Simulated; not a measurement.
# The crystal structure of Cd₂SeS

Cd₂SeS, trigonal, space group R3̄m (No. 166), with a = 3.852 Å and c = 18.925 Å. The picture shows the structure after relaxing cell and atoms with LDA.

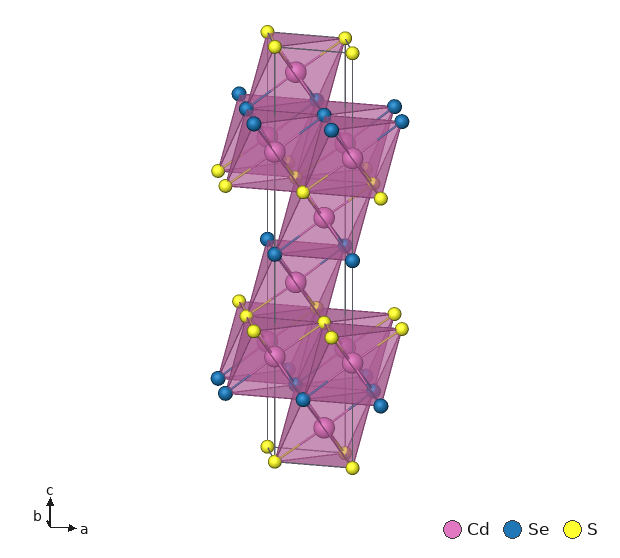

The Cd atoms sit inside the shaded polyhedra. The frame is the conventional cell. Atoms beyond the cell are drawn where they complete the neighbours of those inside.

Around each Cd lie three Se and three S, at the corners of an octahedron, 2.69–2.76 Å away. Each Se is bound to six Cd. Each S is bound to six Cd. Taken together, the bonds run through the whole crystal in three dimensions.

With 3 formula units in a cell of 243.2 Å³ the density is 6.88 g/cm³. The structure was constructed for the calculation and doesn't come from an experiment.

Measured cost: 62 s on 2 threads of Intel Xeon Platinum 8375C at 2.90GHz (Ice Lake), shared host (cell relaxation, LDA, Cd2SeS, 4 atoms, k-mesh 12×12×12, cutoff 420 eV).
